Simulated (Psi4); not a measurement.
Excited-state calculation, with input and output: HCl

System: HCl.
Method: TDA (wB97X)/aug-cc-pVTZ, RKS (Psi4 1.11).

The geometry comes from this level: PBE0-D4/def2-TZVP.

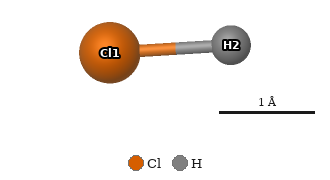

*The structure as given in the input (ball-and-stick view, seen at an oblique angle; atoms are numbered from 1 in the order of the input).*

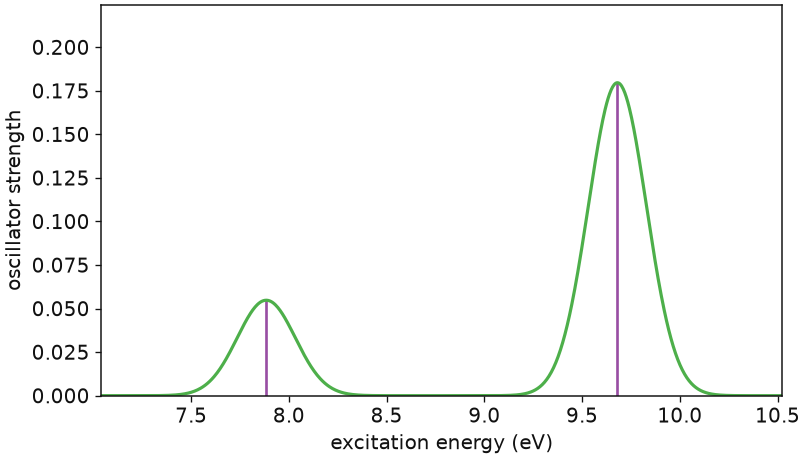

*Computed excitations as sticks (degenerate states added up, dark ones marked on the axis), with a Gaussian envelope of 0.35 eV full width at half maximum, scaled to the tallest.*

Of the 4 states the lowest lies at 7.88 eV (f = 0.027); the strongest line is at 9.68 eV, or 128 nm (f = 0.180, summed over 2 states that lie within 0.004 eV).

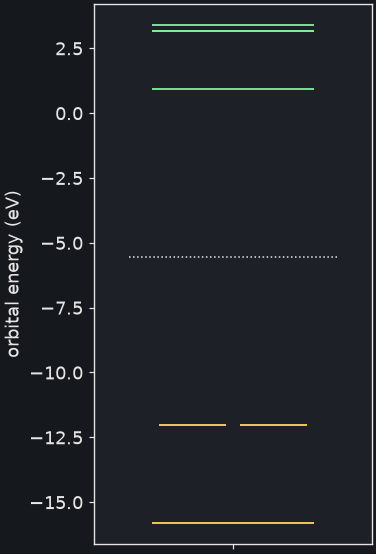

*Orbital energies near the frontier; the dotted line parts filled from empty levels, and levels within 0.02 eV of each other stand side by side.*

Highest filled −12.04 eV, lowest empty 0.95 eV, 12.99 eV apart.

These pictures come from the run below.

## Input (job.py)
```python
import psi4

psi4.set_memory(1600000000)
psi4.set_num_threads(1)
psi4.set_output_file('clh.out', False)

molecule = psi4.geometry("""
0 1
Cl     1.03179046    -0.33731611     0.53063510
H     -1.03179046     0.33731611    -0.53063510
units bohr
symmetry c1
""")

options = {'basis': 'aug-cc-pVTZ', 'puream': True, 'scf_type': 'pk', 'dft_radial_points': 99, 'dft_spherical_points': 590, 'save_jk': True}
psi4.set_options(options)

from psi4.driver.procrouting.response.scf_response import tdscf_excitations
E, wfn = psi4.energy('wb97x', molecule=molecule, return_wfn=True)
states = tdscf_excitations(wfn, states=4, tda=True)
for k, s in enumerate(states, 1):
    print(f"root {k}: {s['EXCITATION ENERGY'] * 27.211386:.4f} eV  f = {s['OSCILLATOR STRENGTH (LEN)']:.4f}  {s['SYMMETRY']}")
print('E =', round(E, 9))
for k, v in sorted(psi4.core.scalar_variables().items()):
    print(f'{k:45s} {v:18.10f}')
```

Launch command:
```bash
python job.py
```

## Log
```
Psi4 1.11 release

   => Loading Basis Set <=

    Name: AUG-CC-PVTZ
    Role: ORBITAL
    Keyword: BASIS

         ---------------------------------------------------------
                                   SCF
                              RKS Reference
                        1 Threads,   1525 MiB Core
         ---------------------------------------------------------

  ==> Geometry <==

    Molecular point group: c1
    Full point group: C_inf_v

    Geometry (in Bohr), charge = 0, multiplicity = 1:

       Center              X                  Y                   Z               Mass
    ------------   -----------------  -----------------  -----------------  -----------------
         CL           0.000000000000    -0.000000000000     0.067695947906    34.968852682000
         H           -0.000000000000     0.000000000000    -2.348869648775     1.007825032230

  Running in c1 symmetry.

  Rotational constants: A = ************  B =     10.52329  C =     10.52329 [cm^-1]
  Rotational constants: A = ************  B = 315480.33126  C = 315480.33126 [MHz]
  Nuclear repulsion =    7.034776967508858

  Charge       = 0
  Multiplicity = 1
  Electrons    = 18
  Nalpha       = 9
  Nbeta        = 9

  ==> Algorithm <==

  SCF Algorithm Type is PK.
  DIIS enabled.
  MOM disabled.
  Fractional occupation disabled.
  Guess Type is SAD.
  Energy threshold   = 1.00e-06
  Density threshold  = 1.00e-06
  Integral threshold = 1.00e-12

  ==> Primary Basis <==

  Basis Set: AUG-CC-PVTZ
    Blend: AUG-CC-PVTZ
    Number of shells: 25
    Number of basis functions: 73
    Number of Cartesian functions: 84
    Spherical Harmonics?: true
    Max angular momentum: 3

  ==> DFT Potential <==

   => LibXC <=

    Version 7.1.2

   => Composite Functional: WB97X <=

    wB97X Hyb-GGA Exchange-Correlation Functional

    Deriv               =              1
    GGA                 =           TRUE
    Meta                =          FALSE

    Exchange Hybrid     =           TRUE
    MP2 Hybrid          =          FALSE

   => Exchange-Correlation Functionals <=

    1.0000   wB97X range-separated functional

   => Exact (HF) Exchange <=

    0.8423            HF,LR [omega = 0.3000]
    0.1577               HF

   => LibXC Density Thresholds  <==

    XC_HYB_GGA_XC_WB97X:  1.00E-14

   => Molecular Quadrature <=

    Radial Scheme          =       TREUTLER
    Pruning Scheme         =           NONE
    Nuclear Scheme         =       TREUTLER

    Blocking Scheme        =         OCTREE
    BS radius alpha        =              1
    Pruning alpha          =              1
    Radial Points          =             99
    Spherical Points       =            590
    Total Points           =         114117
    Total Blocks           =            930
    Max Points             =            256
    Max Functions          =             73
    Weights Tolerance      =       1.00E-15

  ==> Integral Setup <==

  Using in-core PK algorithm.
   Calculation information:
      Number of atoms:                   2
      Number of AO shells:              25
      Number of primitives:             75
      Number of atomic orbitals:        84
      Number of basis functions:        73

      Integral cutoff                 1.00e-12
      Number of threads:                 1

  Performing in-core PK
  Using 10947153 doubles for integral storage.
  We computed 52975 shell quartets total.
  Whereas there are 52975 unique shell quartets.

  Computing range-separated integrals for PK
  We computed 52975 wK shell quartets total.
  Whereas there are 52975 wK unique shell quartets.

  ==> DiskJK: Disk-Based J/K Matrices <==

    J tasked:                  Yes
    K tasked:                  Yes
    wK tasked:                 Yes
    Omega:               3.000E-01
    Memory [MiB]:              907
    Schwarz Cutoff:          1E-12

  Cached 100.0% of DFT collocation blocks in 0.231 [GiB].

  Minimum eigenvalue in the overlap matrix is 3.7682267137E-04.
  Reciprocal condition number of the overlap matrix is 7.7190449255E-05.
    Using symmetric orthogonalization.

  ==> Pre-Iterations <==

  SCF Guess: Superposition of Atomic Densities via on-the-fly atomic UHF (no occupation information).

   -------------------------
    Irrep   Nso     Nmo
   -------------------------
     A         73      73
   -------------------------
    Total      73      73
   -------------------------

  ==> Iterations <==

                        Total Energy        Delta E     RMS |[F,P]|

   @RKS iter SAD:  -460.65647872387120   -4.60656e+02   0.00000e+00
   @RKS iter   1:  -460.80078367760905   -1.44305e-01   3.00343e-03 ADIIS/DIIS
   @RKS iter   2:  -460.81699695568790   -1.62133e-02   1.84005e-03 ADIIS/DIIS
   @RKS iter   3:  -460.82370980227387   -6.71285e-03   1.02080e-04 ADIIS/DIIS
   @RKS iter   4:  -460.82377954705260   -6.97448e-05   3.05242e-05 DIIS
   @RKS iter   5:  -460.82378506789951   -5.52085e-06   8.87388e-06 DIIS
   @RKS iter   6:  -460.82378538211702   -3.14218e-07   1.25258e-06 DIIS
   @RKS iter   7:  -460.82378539524592   -1.31289e-08   1.78724e-07 DIIS
  Energy and wave function converged.

  ==> Post-Iterations <==

   Electrons on quadrature grid:
      Ntotal   =   18.0000000004 ; deviation = 4.488e-10

    Orbital Energies [Eh]
    ---------------------

    Doubly Occupied:

       1A   -101.538529     2A     -9.564222     3A     -7.326313
       4A     -7.317003     5A     -7.317003     6A     -0.975541
       7A     -0.581303     8A     -0.442279     9A     -0.442279

    Virtual:

      10A      0.034779    11A      0.115603    12A      0.116477
      13A      0.125108    14A      0.125108    15A      0.176808
      16A      0.228928    17A      0.228928    18A      0.313128
      19A      0.313128    20A      0.331545    21A      0.405586
      22A      0.407286    23A      0.407286    24A      0.574376
      25A      0.574376    26A      0.574434    27A      0.615745
      28A      0.783780    29A      0.783780    30A      0.798784
      31A      0.798784    32A      0.844690    33A      0.844690
      34A      0.854693    35A      0.904117    36A      0.904117
      37A      1.005109    38A      1.095996    39A      1.095996
      40A      1.210107    41A      1.210107    42A      1.218591
      43A      1.290022    44A      1.290022    45A      1.648605
      46A      1.648605    47A      1.657440    48A      1.726905
      49A      2.291142    50A      2.296308    51A      2.296308
      52A      2.344127    53A      2.344127    54A      2.610129
      55A      2.610129    56A      2.713846    57A      2.802403
      58A      2.802403    59A      2.825460    60A      2.825460
      61A      2.838877    62A      2.838877    63A      3.072039
      64A      3.376866    65A      3.732365    66A      3.732366
      67A      4.202151    68A      4.202151    69A      4.257529
      70A      4.257529    71A      4.514360    72A      4.893753
      73A      7.154427

    Final Occupation by Irrep:
              A
    DOCC [     9 ]
    NA   [     9 ]
    NB   [     9 ]

  @RKS Final Energy:  -460.82378539524592

   => Energetics <=

    Nuclear Repulsion Energy =              7.0347769675088578
    One-Electron Energy =                -649.8981800669306494
    Two-Electron Energy =                 203.7995467239755953
    DFT Exchange-Correlation Energy =     -21.7599290197997242
    Empirical Dispersion Energy =           0.0000000000000000
    VV10 Nonlocal Energy =                  0.0000000000000000
    Total Energy =                       -460.8237853952459204

Computation Completed

Properties will be evaluated at   0.000000,   0.000000,   0.000000 [a0]

Properties computed using the SCF density matrix

 Multipole Moments:

 ------------------------------------------------------------------------------------
     Multipole            Electronic (a.u.)      Nuclear  (a.u.)        Total (a.u.)
 ------------------------------------------------------------------------------------

 L = 1.  Multiply by 2.5417464519 to convert [e a0] to [Debye]
 Dipole X            :          0.0000000           -0.0000000            0.0000000
 Dipole Y            :          0.0000000            0.0000000            0.0000000
 Dipole Z            :          0.7422398           -1.1980385           -0.4557988
 Magnitude           :                                                    0.4557988

 ------------------------------------------------------------------------------------

	total time  =          3 seconds =       0.05 minutes

******************************************************************************************
**********                               WARNING                                **********
**********       The names of excited state variables changed between 1.5       **********
**********     and 1.6. For a quick solution, remove the symmetry specifier     **********
**********   from the variable name. For full details, see 'Notes on Psivars'   **********
**********                        in the documentation.                         **********
******************************************************************************************

         ---------------------------------------------------------
                         TDSCF excitation energies
         ---------------------------------------------------------

  ==> Options <==

     Residual threshold  : 1.0000e-04
     Initial guess       : denominators
     Reference           : RHF
     Solver type         : TDA (Davidson)

  ==> Requested Excitations <==

      4 singlet states with A symmetry

  ==> Seeking the lowest 4 singlet states with A symmetry

                         Generalized Davidson Solver

  ==> Options <==

    Max number of iterations        = 60
    Eigenvector tolerance           = 1.0000e-04
    Max number of expansion vectors = 800

  => Iterations <=
                           Max[D[value]]     Max[|R|]   # vectors
  DavidsonSolver iter   1:   3.63252e-01  6.66275e-02     16
  DavidsonSolver iter   2:   6.65875e-03  2.10357e-02     20
  DavidsonSolver iter   3:   8.10124e-04  4.52109e-03     24
  DavidsonSolver iter   4:   1.82489e-05  1.22824e-03     28
  DavidsonSolver iter   5:   1.29231e-06  2.91115e-04     32
  DavidsonSolver iter   6:   4.32902e-08  4.30089e-05     36      Converged

******************************************************************************************
**********                               WARNING                                **********
**********  Length-gauge rotatory strengths are **NOT** gauge-origin invariant  **********
******************************************************************************************

                                    Excitation Energy         Total Energy        Oscillator Strength             Rotatory Strength
     #   Sym: GS->ES (Trans)        au              eV              au          au (length)    au (velocity)    au (length)    au (velocity)
    ---- -------------------- --------------- --------------- --------------- --------------- --------------- --------------- ---------------
     1        A->A (1 A)       0.28975         7.88447        -460.53404       0.0274          0.0628          0.0000          0.0000
     2        A->A (1 A)       0.28975         7.88447        -460.53404       0.0274          0.0628          0.0000          0.0000
     3        A->A (1 A)       0.35576         9.68082        -460.46802       0.0898          0.0492          0.0000          0.0000
     4        A->A (1 A)       0.35576         9.68082        -460.46802       0.0898          0.0492         -0.0000         -0.0000

Contributing excitations
Only contributions with abs(coeff) > 1.00e-01 will be printed:

Excited State    1 (1 A):   0.28975 au   157.25 nm f = 0.0274
  Sums of squares: Xssq =  1.000000e+00
      9a  ->  10a     0.790794 (62.535%)
      9a  ->  11a    -0.584246 (34.134%)
      9a  ->  12a     0.137394 ( 1.888%)

Excited State    2 (1 A):   0.28975 au   157.25 nm f = 0.0274
  Sums of squares: Xssq =  1.000000e+00
      8a  ->  10a    -0.790794 (62.535%)
      8a  ->  11a     0.584246 (34.134%)
      8a  ->  12a    -0.137394 ( 1.888%)

Excited State    3 (1 A):   0.35576 au   128.07 nm f = 0.0898
  Sums of squares: Xssq =  1.000000e+00
      9a  ->  10a     0.516274 (26.654%)
      9a  ->  11a     0.657183 (43.189%)
      9a  ->  12a    -0.141599 ( 2.005%)
      9a  ->  15a    -0.509282 (25.937%)

Excited State    4 (1 A):   0.35576 au   128.07 nm f = 0.0898
  Sums of squares: Xssq =  1.000000e+00
      8a  ->  10a     0.516274 (26.654%)
      8a  ->  11a     0.657183 (43.189%)
      8a  ->  12a    -0.141599 ( 2.005%)
      8a  ->  15a    -0.509282 (25.937%)

******************************************************************************************
**********                               WARNING                                **********
**********       The names of excited state variables changed between 1.5       **********
**********     and 1.6. For a quick solution, remove the symmetry specifier     **********
**********   from the variable name. For full details, see 'Notes on Psivars'   **********
**********                        in the documentation.                         **********
******************************************************************************************
```

## Key numbers

- outcome: converged
- total energy: −460.823785 hartree
- basis functions: 73
- HOMO: −12.04 eV
- LUMO: 0.95 eV
- dipole moment: 1.16 D
- lowest excitation: 7.88 eV
- hardware: 1 thread of Intel Xeon (Granite Rapids), 16 GiB of memory available, shared host
- wall time: 11 s
- peak memory: 0.71 GiB
